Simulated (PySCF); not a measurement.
# C₅H₁₀O₂Si: what the fields show

The calculation's input:

```
{"job": {"kind": "nmr", "xc": "PBE0", "basis": "pcSseg-1"}, "charge": 0, "multiplicity": 1}
C      2.419030     1.123407     0.040324
C      0.953415     0.833573     0.003501
C      0.424934    -0.392536     0.006907
C      1.308653    -1.607109     0.053792
Si    -1.419829    -0.722153    -0.032082
O     -2.078865     0.821160    -0.034334
C     -3.368879     1.011131    -0.077555
O     -4.199293     0.154014    -0.125354
H      2.604826     2.178469     0.221397
H      2.908766     0.539484     0.818849
H      2.882443     0.850705    -0.909115
H      0.295067     1.689250    -0.036211
H      2.052736    -1.573376    -0.740543
H      0.726451    -2.516906    -0.054408
H      1.841128    -1.653216     1.003485
H     -1.850053    -1.405435    -1.250447
H     -1.897082    -1.413857     1.164202
H     -3.612207     2.089714    -0.064066
```

Command:

```sh
OMP_NUM_THREADS=1 python probes_run.py task.json out
```

Geometry: GFN2-xTB.

Method: PySCF 2.14.0, PBE0/pcSseg-1, SCF density, gas phase, non-relativistic.

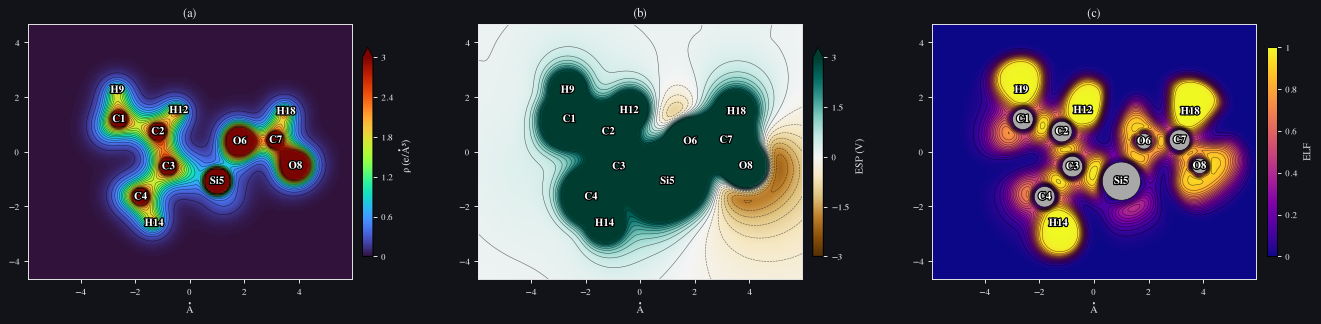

Figure 1. (a) total electron density; (b) molecular electrostatic potential; (c) ELF on the plane of atoms C1, C2 and C3. Grey discs cover the atomic cores in the ELF map.

### Describe what can be read from this map.

- The plane passes through C, Si, O and H nuclei.
- C–O (1.19 Å): ρ at the midpoint is about 3.4 e/Å³; the ELF peaks at about 0.85 between the atoms: a multiple bond.
- C–C (1.34 Å): ρ at the midpoint is about 2.3 e/Å³; the ELF peaks at about 0.95 between the atoms; a multiple bond.
- Si–O (1.68 Å): ρ is about 1 e/Å³ halfway; the ELF peaks at about 0.90 between the atoms (a polar covalent bond).
- C–Si (1.87 Å): the density is about 0.97 e/Å³ at the midpoint; the ELF peaks at about 0.95 between the atoms (a covalent bond).
- C–H (1.08 Å): ρ at the midpoint is about 2 e/Å³; the ELF climbs to about 1 towards the hydrogen, as it does in any bond to H; a covalent bond by its length.
- The ELF also peaks beside O8 and O6, away from the bonds: lone-pair regions.
- In this plane, outside the dense part of the molecule, the potential is most negative (−2.1 V) near O8.

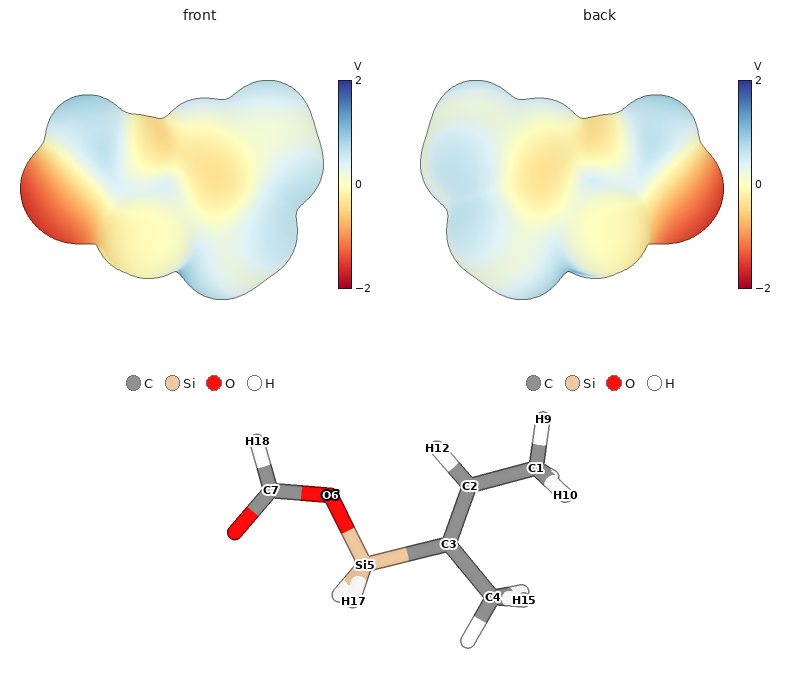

Figure 2. The molecular electrostatic potential painted on the density surface at 0.001 e/bohr³, seen from the front and from behind; the colour scale runs from red (negative) to blue (positive). The bare structure is drawn below in the same view.

### Describe the electrostatic potential map.

The most negative region (about −1.5 V) lies over O8, the most positive (about +1.0 V) over Si5. O8 is a likely acceptor of a hydrogen bond.

Timing: the PBE0/pcSseg-1 NMR shielding run behind this (18 atoms in its input) took 39 s on one thread of Arm Neoverse V2, with a peak memory of 0.9 GiB. The host was shared with other jobs.
